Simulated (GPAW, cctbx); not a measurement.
# SiC: does the functional change the density? PBE, LDA and SCAN

SiC in the cubic space group F4̄3m, a = 4.389 Å. The same cell was run with PBE, LDA and SCAN in GPAW, and the bars show how far three structure factors of the conventional cell lie from those by PBE. The cell and the atoms were relaxed with PBE first. Core electrons are frozen as in free atoms, for SCAN as in those by PBE.

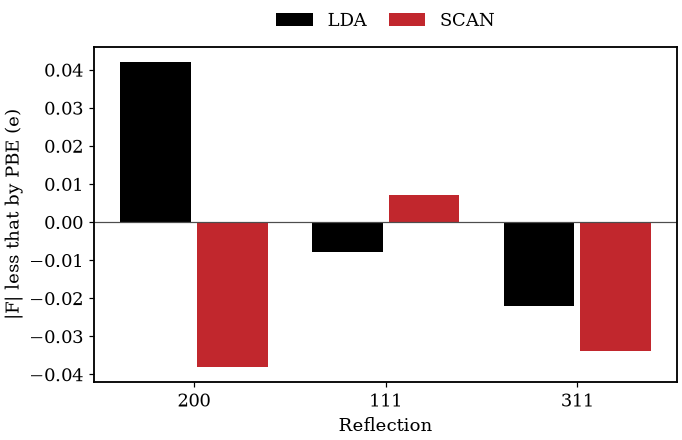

| functional | F(200) (e) | F(111) (e) | F(311) (e) |
| --- | --- | --- | --- |
| PBE | 22.992 | 42.329 | 30.436 |
| LDA | 23.034 | 42.321 | 30.414 |
| SCAN | 22.954 | 42.336 | 30.402 |

The largest difference is 0.042 e, by LDA on 200. For comparison, bonding itself changes |F| of 200 by −0.990 e with PBE, so the choice of functional is a small correction to it.

Values given without a source come from calculations.

Run times and hardware (SiC), on shared hosts:

| program | run | level | atoms | k-mesh | cutoff | hardware | runs | wall time |
| --- | --- | --- | --- | --- | --- | --- | --- | --- |
| GPAW | SCF and density | PBE | 2 | 7×7×7 | 550 eV | 4 MPI ranks of Intel Xeon Platinum 8488C (Sapphire Rapids) | 1 | 5.2 s |
| cctbx | structure factors | – | – | – | – | 1 thread of Intel Xeon Platinum 8488C (Sapphire Rapids) | 2 | 0.24 to 0.27 s each |
| GPAW | SCF and density | LDA | 2 | 7×7×7 | 550 eV | 4 MPI ranks of Intel Xeon Platinum 8488C (Sapphire Rapids) | 1 | 4.7 s |
| GPAW | SCF and density | SCAN | 2 | 7×7×7 | 550 eV | 4 MPI ranks of Intel Xeon Platinum 8488C (Sapphire Rapids) | 1 | 6 s |

Each time is that of one step. Some steps read the files of earlier runs, which need not all be listed here.
